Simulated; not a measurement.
# Band structure of Sb₂Se₃ quintuple layer monolayer in an electric field

Sb₂Se₃ quintuple layer monolayer, with a = 4.007 Å in the plane. Calculated with the PBE functional (a plane-wave cutoff of 420 eV and 12 × 12 × 1 k-points). The field stands at right angles to the layer. Each panel has its zero at its own valence-band top.

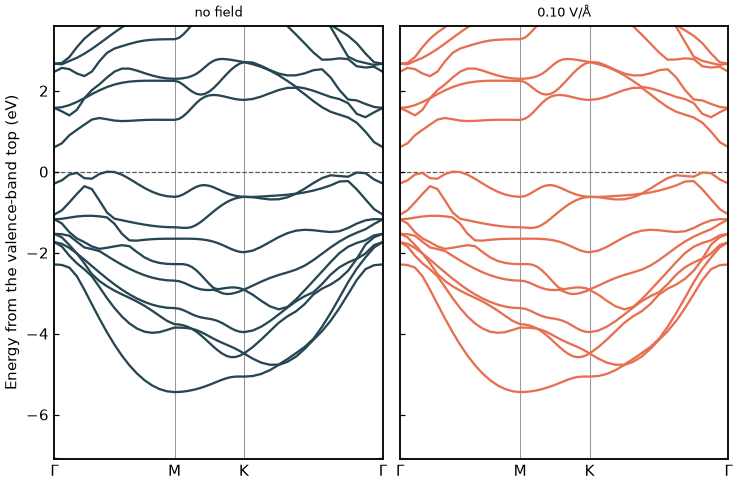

```
   field  gap on the path (eV)  smallest vertical gap (eV)                                     valence top  conduction bottom
no field                  0.61                        0.90  between Γ and M (about 44 % of the way from Γ)                  Γ
0.10 V/Å                  0.61                        0.90  between Γ and M (about 44 % of the way from Γ)                  Γ
```

The gap on this path changes by less than 0.01 eV. Spin–orbit coupling is left out.

Wall times of the underlying runs (PBE-D3(BJ), Sb2Se3, 5 atoms, k-mesh 12×12×1, cutoff 420 eV), all on 2 threads of Arm Neoverse V2, shared host:

| run | wall time |
| --- | --- |
| SCF, bands and DOS | 34 s |
| SCF and bands | 37 s |
